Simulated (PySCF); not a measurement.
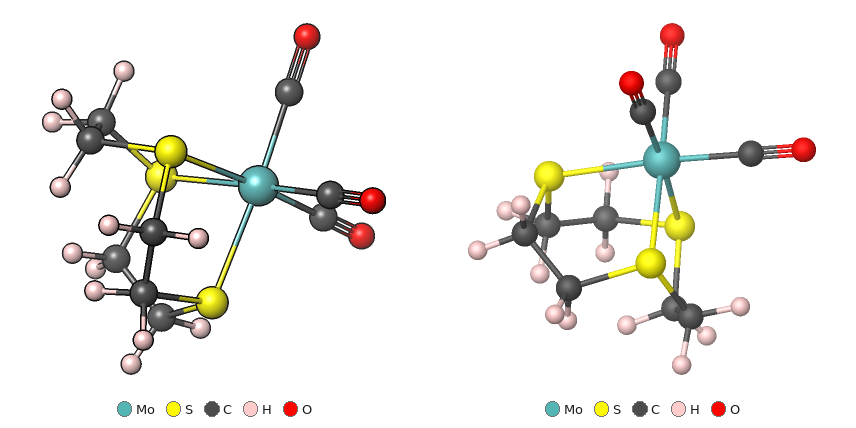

Figure drawn from computed geometries.

The same structure drawn twice, from different directions.

Charge 0, singlet.

Which formula does it have?

Answer. C₉H₁₂MoO₃S₃, 28 atoms: 9 carbon, 12 hydrogen, 1 molybdenum, 3 oxygen and 3 sulfur.

How many sets of symmetry-equivalent atoms are there?

Answer. 10: 1 Mo, 3 S, 3 C, 3 C, 3 H, 3 H, 3 H, 3 H, 3 C, 3 O.

What is the point group of this geometry?

Answer. C3.

Count the bonded pairs by element.

Answer. 12 C–H, 6 C–S, 3 C–O, 3 C–Mo, 3 Mo–S, 3 C–C.

Time and hardware: the PBE0-D3(BJ)/def2-SVP geometry optimisation behind this (28 atoms in its input) needed 3.6 min of wall time on 2 threads of AMD EPYC 9R45, with a peak memory of 3.2 GiB. The host was shared, so the time is rough.
